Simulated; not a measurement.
# TaO2 monolayer (1T): a soft mode frozen in, part 3 of 3

Which phase does TaO2 monolayer (1T) fall into along its unstable mode, and how much energy does it gain?

DFT PBE, scalar-relativistic, plane waves, PAW.

So far. Step 5 (Energy along the mode, all amplitudes (two of the runs …): The lowest of the steps tried is at 0.08 Å, 7.79 meV/atom below the parent; the bottom of the well need not coincide with a step. Step 7 (The new phase in its own primitive cell): The largest force component left is 0.28 meV/Å, within the tolerances set.

## (8) Modes of the new phase, k-mesh 12×8×1

A relaxed structure may still be a saddle point, so its zone-centre modes are computed. No field response is asked, since the mesh shows no gap.

input.yaml reads:

```yaml
crystal:
  lattice:
    - [3.0707655513, 0.0, 0.0]
    - [0.0, 5.328622352, 0.0]
    - [0.0, 0.0, 28.308]
  atoms:
    - { symbol: Ta, position: [0.5, 0.5215025697, 0.3527642714] }
    - { symbol: Ta, position: [0.0, -0.0215025697, 0.3537497882] }
    - { symbol: O, position: [0.0, 0.3323198645, 0.3871358565] }
    - { symbol: O, position: [0.5, 0.8606708508, 0.3952164912] }
    - { symbol: O, position: [0.5, 0.1676801355, 0.3193782031] }
    - { symbol: O, position: [1.0, 0.6393291492, 0.3112975684] }
  periodic: [true, true, false]
kpoints:
  mp_grid: { grid: [12, 8, 1] }
hamiltonian:
  xc: pbe
scf:
  occupations: { method: methfessel_paxton, width: 0.15 }
output:
  eigenvalues: true
phonons:
  method: dfpt
```

The run is started by

```console
> dft run input.yaml --threads 8 --pin off --max-ram 14336MiB --backend cpu --events-out ev --progress --plain --runs-dir out
```

Numbers of over 12 decimals in the logs are rounded to 6 here.

Log:

```text
[...]
Crystal: 6 atoms, lattice volume = 463.202 Å³
Basis set: ecut = 420 eV, 9037 PW (Γ), exchange–correlation on 48×72×384 points (8 copies of the dense FFT grid, shifted against one another)
Bands: 31, of which v1, the nominal top of the filled ones, is band 25 counted from 1 (24 counted from 0)
Symmetry: 4 space group operations
k-points: 35 of 96 (irreducible under 2 space group operations, time reversal used)
[...]
SCF iter   1: F=—  HF=-22138.312246 eV  |F-HF|=—  |Δ(HF+E_count)|=         —  Δρ=3.42e-3  dr2=3.98e-2  ethr=1.77e-3  ⟨swp⟩=12.2  Hψ=8003  notcnv=0
[...]
SCF iter  10: F=-22138.309765 eV  HF=-22138.309765 eV  |F-HF|=7.13e-10  |Δ(HF+E_count)|=   1.43e-8  S|Δr|=    0.00e0  Δρ=5.72e-8  dr2=7.74e-12  ethr=1.00e-12  ⟨swp⟩=22.3  Hψ=11271  notcnv=0
SCF 1 converged in 10 iterations: F = -22138.309765 eV  dr2 = 7.74e-12
[...]
DFPT response loops at Γ: preconditioner auto → none (partly filled bands, converged f_vac=0.816); β = 0.50; Broyden in place of MSR1
SCF converged after 10 iterations
[...]
Free energy (F): -22138.309765 eV
[...]
Internal energy: -22138.308469 eV  (E = F + TS)
E sigma→0 (E₀):  -22138.309441 eV
Entropy (-TS):   -0.001296 eV (-0.216 meV/atom)
Fermi energy:    -5.340468 eV
[...]
--- Band table (eV; the first three rows and the last of 35) ---
  k-point 0: bands = [... 21 lower, -9.0614, -8.9217, -8.7931, -5.0993, -4.8082, -4.2038, -3.3240, -2.8564, ... 2 higher]
  k-point 1: bands = [... 21 lower, -9.0279, -8.9221, -8.8120, -5.1272, -4.7876, -4.1867, -3.4763, -2.7798, ... 2 higher]
  k-point 2: bands = [... 21 lower, -9.1197, -8.8607, -8.7038, -5.1732, -4.7442, -4.1641, -3.7319, -2.5635, ... 2 higher]
  k-point 34: bands = [... 21 lower, -9.7106, -9.1084, -9.1084, -5.5298, -5.5298, -2.7625, -2.7625, -2.0060, ... 2 higher]
--- Phonons (Γ-DFPT): 18 representative perturbations + reference, on 35 of 96 k-points (Σ response iterations 98) ---
  ASR residual: 3.439e-5 → 0.000e0 eV/Å²; symmetrization residual: 1.637e-5 eV/Å²
[...]
ASR residual per site (eV/Å²): 2.67e-5 2.87e-5 3.44e-5 2.09e-5 2.89e-5 2.14e-5
  Γ frequencies (cm⁻¹): 0.00 0.00 0.00 85.06 90.88 213.37 316.39 322.08 357.75 374.09 404.22 427.46 445.63 475.97 490.99 520.82 565.12 595.48
  non-analytic LO–TO correction: not included (Born effective charges unavailable; polar crystals: no LO–TO splitting at Γ)
```

Elapsed: 2.8 min, on 8 threads of Arm Neoverse V2, shared host; peak memory 2.3 GiB.

Numbers from this step:

```yaml
sum_rule_residual_before_enforcement: 3.44e-5 eV/Å²
point_group: 2/m
highest_optical_mode_at_the_zone_centre_no_lo_to_term: 595.5 cm⁻¹
lowest_optical_zone_centre_mode: 85.06 cm⁻¹
```

Patterns of degenerate modes are one choice out of their space. Modes at Γ, with each element's share of the kinetic energy:

```
mode  frequency (cm⁻¹)  symmetry  Ta %  O %
   1               0.0  acoustic    85   15
   2               0.0  acoustic    85   15
   3               0.0  acoustic    85   15
   4              85.1        Ag    95    5
   5              90.9        Bg    94    6
   6             213.4        Ag    87   13
   7             316.4        Au    13   87
   8             322.1        Bu    14   86
   9             357.8        Bg     2   98
  10             374.1        Ag     3   97
  11             404.2        Bu     2   98
  12             427.5        Bg     4   96
  13             445.6        Au     2   98
  14             476.0        Ag     5   95
  15             491.0        Ag    10   90
  16             520.8        Bu     1   99
  17             565.1        Bu    13   87
  18             595.5        Ag     1   99
```

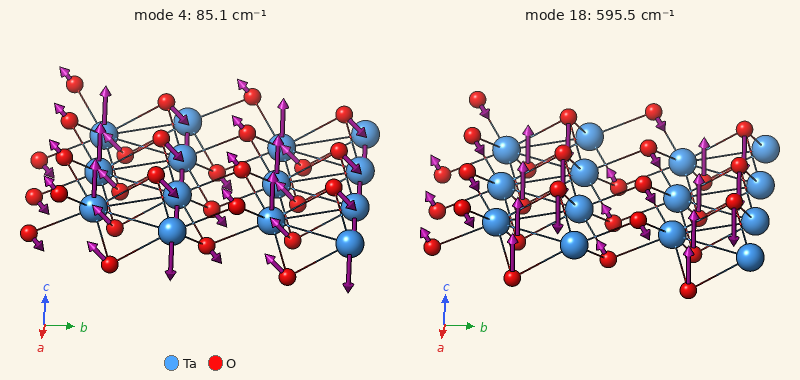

Displacement patterns of modes 4 and 18 at Γ; arrows are exaggerated. 3×2×1 cells are drawn. Some periodic images of atoms are drawn too.

Before it was imposed, the acoustic sum rule was missed by 3.4e-5 eV/Å². Small misses are needed for a sound result but don't prove that mesh and cutoff are converged. The lowest optical mode is real, 85.1 cm⁻¹.

## (9) The phases reached

The phases reached along the modes that were followed are set side by side.

Energies are those of the first relaxation, on the mesh of the frozen mode; space group, volume and gap are those of the last relaxation. Phases, by row:

```
              mode frozen in  space group  energy from parent (meV/atom)  volume (Å³/atom)  gap on mesh (eV)  lowest zone-centre optical mode (cm⁻¹)  largest shift (Å)
                      parent        P-3m1                              0             75.67                 0                                       –                  –
q = (0, 0.333, 0), 319i cm⁻¹         C2/m                         -44.84             75.96                 0                                  -240.6              0.199
 q = (0, -0.5, 0), 190i cm⁻¹       P2_1/m                         -24.68              77.2                 0                                    85.1              0.161
```

## (10) Outcome

- unstable mode of the parent: q = (0, -0.5, 0), 190i cm⁻¹
- depth at the lowest point sampled: 7.79 meV/atom
- largest atomic shift at that point: 0.08 Å
- space group reached (within 0.01 Å): P2_1/m
- energy gained over the parent (first relaxation, on the mesh of the frozen mode): 24.7 meV/atom
- area per atom, phase reached: 2.73 Å²
- lowest optical zone-centre mode, phase reached: 85.1 cm⁻¹
- highest optical mode at the zone centre (no LO-TO term), phase reached: 595 cm⁻¹

In words: Along this mode the structure falls into P2_1/m, 24.7 meV/atom below the parent. At the parent's cell the well is 7.791 meV/atom deep on the steps tried, with its lowest point at a shift of 0.08 Å. Relaxing atoms and cell changes the gain by +16.88 meV/atom against the lowest step (energies at zero smearing). Most of the total comes from this relaxation. The new phase has no imaginary mode at the zone centre of its cell; other wavevectors were not checked. Of the 2 patterns followed to their end from this parent, this one ends 20.2 meV/atom above the lowest, C2/m. Each path keeps the symmetry of its pattern, so a lower phase may lie along a pattern not tried. With no gap, or one that is small against the smearing, the frequencies hang on the k mesh and the smearing, most of all near Kohn anomalies. The phonon runs are without spin polarisation, although the cell has an odd electron count. In a sheet or slab the interpolated bending branch near Γ is rough, since the rotational sum rule isn't imposed. Spin-orbit coupling is left out, which can matter for the heavy elements here. A phonon run warned that its eigensolver left some bands unconverged in a pass. The starting cell was built on a prototype and not taken from a measurement.

[Logs are printed without paths, hosts, clocks, repeated set-up lines and the standing remarks that a program may print on its own settings, such as how far it seeks lower states.]

[Hosts, paths, dates, database ids (printed as entryN), source tags and the programs' standing remarks are cut or masked in the printed files.]
